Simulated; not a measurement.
```sh
dft run in.yaml --threads 2 --pin off --events-out ev --progress --plain --max-ram 4352MiB
```

```yaml
crystal:
  periodic: [false, false, false]
  atoms:
    - {symbol: O, position_ang: [-0.296843, 1.205881, -0.799805]}
    - {symbol: Si, position_ang: [0.777405, -0.127069, -0.619870]}
    - {symbol: O, position_ang: [0.968280, -0.254675, 1.086125]}
    - {symbol: F, position_ang: [-0.422065, -1.329698, -0.746683]}
    - {symbol: H, position_ang: [-1.168179, 1.008617, -0.436058]}
    - {symbol: H, position_ang: [0.141402, -0.503056, 1.516281]}
basis:
  gaussian: {orbitals: "def2-TZVPPD.json"}
total_charge: -1
hamiltonian: {xc: pbe0, dispersion: d4}
output: {orbitals: {seedname: orbitals}}
```

What structure does this define?

The species is FH2O2Si(-). Its SMILES string is `O[Si-](O)F`. It has no ring. Among its groups: Si–O bond. This geometry has Cs symmetry. Coordination: 2 O bent; 1 Si trigonal pyramidal.

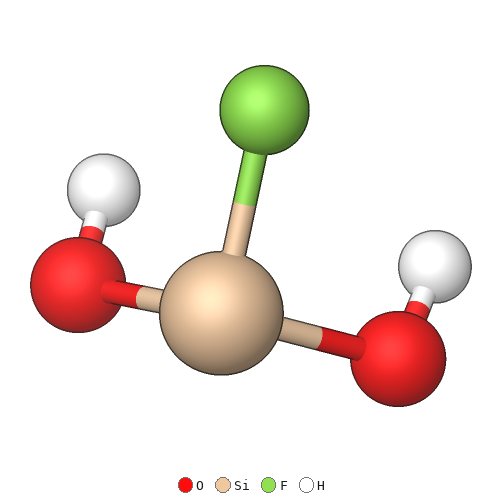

Cost: the PBE0-D4/def2-TZVPPD run behind this (6 atoms in its input) took 3.3 s of wall time on 2 threads of Arm Neoverse V2. The host was shared, so the time is rough. The program was a development build.
